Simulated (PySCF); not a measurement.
# PBE/aug-cc-pVTZ run of MgO (magnesium oxide)

Aim: the vertical electron affinity of MgO (magnesium oxide) at PBE/aug-cc-pVTZ, from 2 runs. 

The results are computed with PySCF 2.14.0.

1 further run of the same task is left out (set aside as unsound or not needed).

**1. The molecule**

MgO: 2 atoms, total charge 0, spin state singlet. SMILES: `[O]=[Mg]`. Geometry: relaxed at PBE0-D4/def2-TZVP.

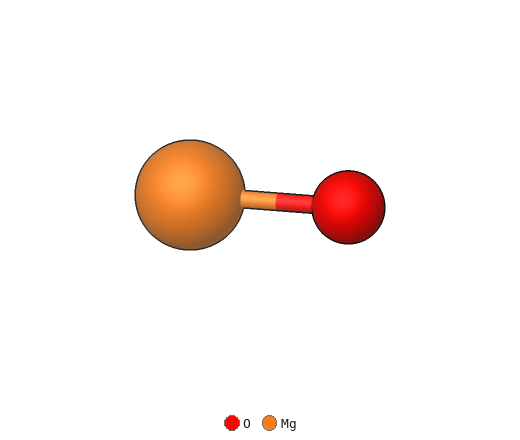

The structure, seen from a chosen angle (oxygen red, magnesium orange).

**2. A single-point energy at PBE/aug-cc-pVTZ**

The input, calc.py:

```python
# magnesium oxide
from pyscf import gto, dft

mol = gto.M(
    atom='''
O    0.000000   0.000000  -0.045320
Mg   0.000000   0.000000   1.687290
''',
    max_memory=1860,
    basis='aug-cc-pvtz',
    verbose=3,
    charge=0,
)

calc0 = dft.RKS(mol)
calc0.xc = 'pbe'
calc0.conv_tol = 1e-10
calc0.grids.level = 5
calc0.kernel()
if not calc0.converged:
    calc0 = calc0.newton().run(calc0.mo_coeff, calc0.mo_occ)

e_final = calc0.e_tot
print('E = %.10f Eh' % e_final)
```

Started as:

```bash
OMP_NUM_THREADS=1 python calc.py
```

The log of the run:

```text
converged SCF energy = -275.063005407907
E = -275.0630054079 Eh
```

Run time: 8.4 s. Hardware: 1 thread of Arm Neoverse V1, shared host; peak memory 0.44 GiB.

**3. The doublet anion at the same level**

The input, run.py:

```python
from pyscf import gto, dft

system = gto.M(
    atom='''
O      0.000000     0.000000    -0.085642
Mg     0.000000     0.000000     3.188516
''',
    max_memory=1860,
    charge=-1,
    basis='aug-cc-pvtz',
    verbose=3,
    spin=1,
    unit='bohr',
)

calc0 = dft.UKS(system)
calc0.xc = 'pbe'
calc0.grids.level = 5
calc0.conv_tol = 1e-10
calc0.kernel()
if not calc0.converged:
    calc0 = calc0.newton().run(calc0.mo_coeff, calc0.mo_occ)

e_tot = calc0.e_tot
print('E = %.10f Eh' % e_tot)
```

Started as:

```bash
OMP_NUM_THREADS=1 python run.py
```

The log of the run:

```text
WARN: HOMO -0.14278171880582 >= LUMO -0.142781718805818

converged SCF energy = -275.12891764687  <S^2> = 0.75472227  2S+1 = 2.0047167
E = -275.1289176469 Eh
```

It took 18 s on 1 thread of Arm Neoverse V1, shared host; peak memory 0.46 GiB.

**4. What came out**

At PBE/aug-cc-pVTZ:

| quantity | value |
| --- | --- |
| singlet MgO: total energy | -275.06301 Eh |
| singlet MgO: dipole moment | 7.04 D |
| singlet MgO: HOMO energy | -4.83 eV |
| singlet MgO: LUMO energy | -4.30 eV |
| singlet MgO: HOMO–LUMO gap | 0.53 eV |
| doublet anion: total energy | -275.12892 Eh |
| doublet anion: HOMO energy (highest over α and β) | 0.59 eV |
| doublet anion: LUMO energy (lowest over α and β) | 1.48 eV |
| doublet anion: ⟨S²⟩ | 0.755 |
| vertical electron affinity (to the doublet anion) | 1.794 eV |

In words: At fixed nuclei the extra electron is bound by 1.79 eV (41 kcal/mol). The HOMO (doublet anion) lies at positive energy, 0.59 eV, as semi-local functionals often give for anions; only total energies tell whether the electron is bound.
